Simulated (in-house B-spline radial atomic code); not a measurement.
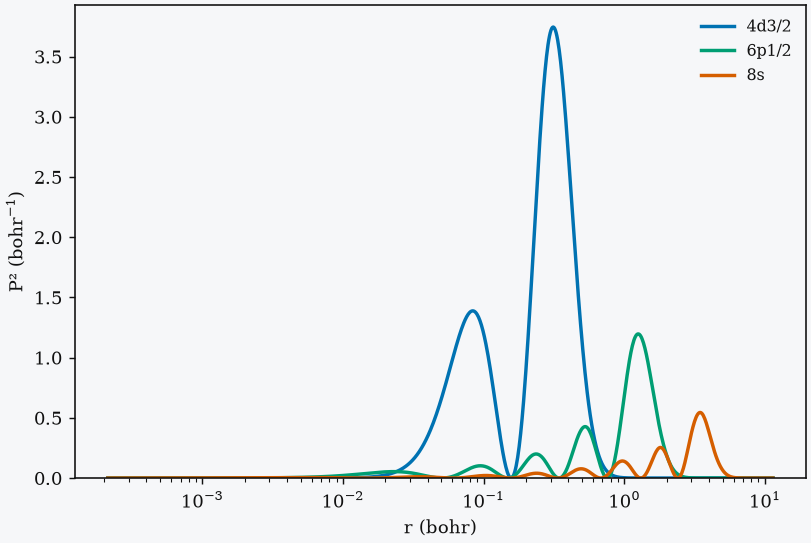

The plutonium ion Pu¹²⁺ in the configuration [Kr] 4d9 4f14 5s2 5p6 5d10 6s2 6p2 8s1 (4d3/2: 3, 4d5/2: 6, 6p1/2: 1, 6p3/2: 1). Method: Dirac-Hartree-Fock, average of configuration, Fermi nucleus, basis-set limit; computed with an in-house B-spline radial code.

```
Z = 94
electrons = 82.0
configuration = 1s2 2s2 2p6 3s2 3p6 3d10 4s2 4p6 4d-3 4d+6 4f14 5s2 5p6 5d10 6s2 6p-1 6p+1 8s1
hamiltonian = dirac
method = hf
spin_polarised = False
nucleus = fermi
rms_radius = 5.8948
mass_number = 244
atomic_mass = 244.064204401
speed_of_light = 137.035999084
```

The plot shows the radial probability densities P² (large components) of 6p1/2, 4d3/2 and 8s.

> Read the plot.

4d3/2: outer maximum at 0.312 bohr, ⟨r⟩ = 0.338 bohr, 1 node, eigenvalue −1118 eV; 6p1/2: outer maximum at 1.26 bohr, ⟨r⟩ = 1.29 bohr, 4 nodes, eigenvalue −215.2 eV; 8s: outer maximum at 3.44 bohr, ⟨r⟩ = 3.26 bohr, 7 nodes, eigenvalue −82.7 eV.

Cost: the run behind this took 2.5 s on one thread (processor not recorded).
